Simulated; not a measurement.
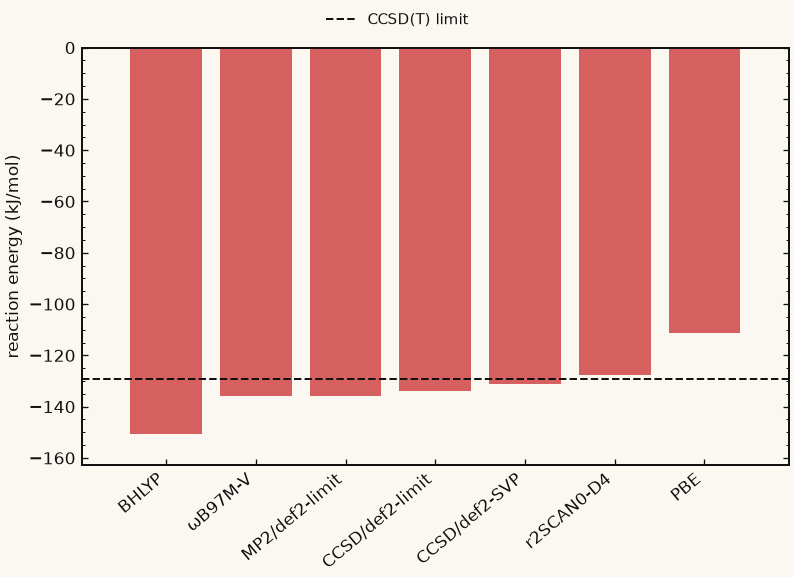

Electronic reaction energy of CH₉NSi₂ (CN[SiH2][SiH3]) + HF (F) → SiH₃F (F[SiH3]) + CH₇NSi (CN[SiH3]) (SMILES in brackets) at several levels (functionals in def2-TZVPP unless a basis is named), isolated molecules at PBE0-D4 triple-zeta geometries, minima by their frequencies, no zero-point or thermal terms. The line is frozen-core CCSD(T) at the basis limit (MP2 extrapolated from triple and quadruple zeta, plus CCSD(T) less MP2 in a smaller set). No dispersion term is added to BHLYP and PBE. The distance of CCSD/def2-SVP to the limit includes basis error.

Which level comes closest to the line (CCSD(T) limit), and which misses most?

Closest r2SCAN0-D4 (−127.8 kJ/mol), against −129.1 kJ/mol; farthest BHLYP (−150.7 kJ/mol).

What range do the values span, the line included?

From −150.7 kJ/mol (BHLYP) to −111.1 kJ/mol (PBE).

Caveats: one conformer of each flexible molecule.
